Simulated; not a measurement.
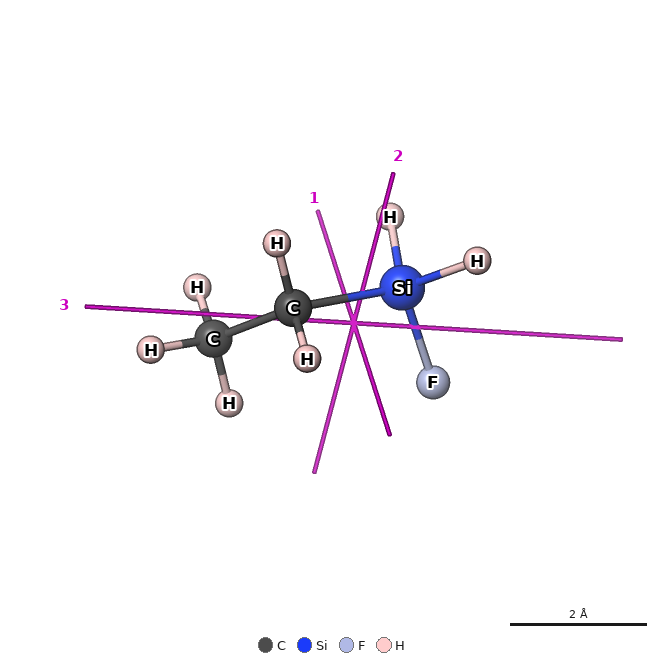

The three principal axes of inertia are drawn and numbered. Atoms fade into the background with distance from the viewer. Computed geometry: PBE-D4/def2-SVP optimisation. No frequency run is at hand to confirm it as a minimum. Masses are those of the most abundant isotopes; constants are for the rigid equilibrium geometry.

### Which line is the a axis (least moment of inertia), which b and which c?

a is line 3, b is line 2, c is line 1; the moments are 51.1, 144, 172 u Å².

### What kind of rotor is it, and what are its rotational constants in GHz?

An asymmetric top (C1): A = 9.88, B = 3.51, C = 2.93 GHz. Ray's parameter κ is −0.83, nearer the prolate limit.

Timing: the run behind this (11 atoms in its input) took 7.5 s of wall time on 2 threads of AMD EPYC 7R13. The host was shared, so the time is rough. The program was a development build.
